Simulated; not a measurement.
# Infrared lines of CsH

CsH in the hexagonal space group P6₃/mmc, with a = 5.094 Å and c = 6.077 Å. The modes were computed with LDA by linear response (a plane-wave cutoff of 844 eV and 6 × 6 × 4 k-points), at the computed lattice constants. Each line is drawn with a width of 12 cm⁻¹, chosen for the plot; the lines are those of transverse modes, and the longitudinal ones of polar modes lie higher.

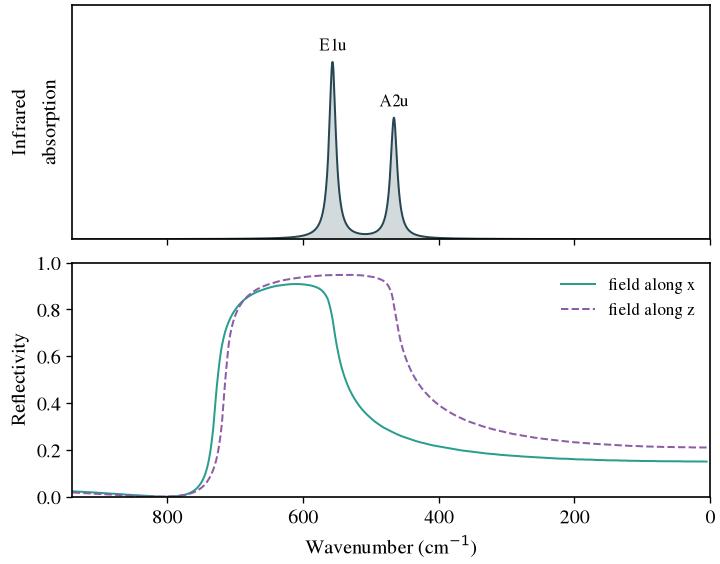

The primitive cell has four atoms, so there are 9 optical modes at the zone centre; they fall on six frequencies. The strongest infrared line is the E1u one at 556.3 cm⁻¹. With the field along x more than 80 % of the light is reflected from about 560 to 700 cm⁻¹: the reststrahlen band. The reflectivity treats each mode as an oscillator whose damping is assumed to be 2 % of its frequency.

```
frequency (cm⁻¹)  modes  infrared (strongest = 100)
            30.9      2                           0
            58.5      1                           0
           465.8      1                          68
           519.4      1                           0
           551.2      2                           0
           556.3      2                         100
```

The structure was drawn up for calculations; no measured crystal of this kind stands behind it.

The run (DFPT phonons, LDA, CsH, 4 atoms, k-mesh 6×6×4, cutoff 843.6 eV) took 66 s on 4 threads of Arm Neoverse V1, shared host.
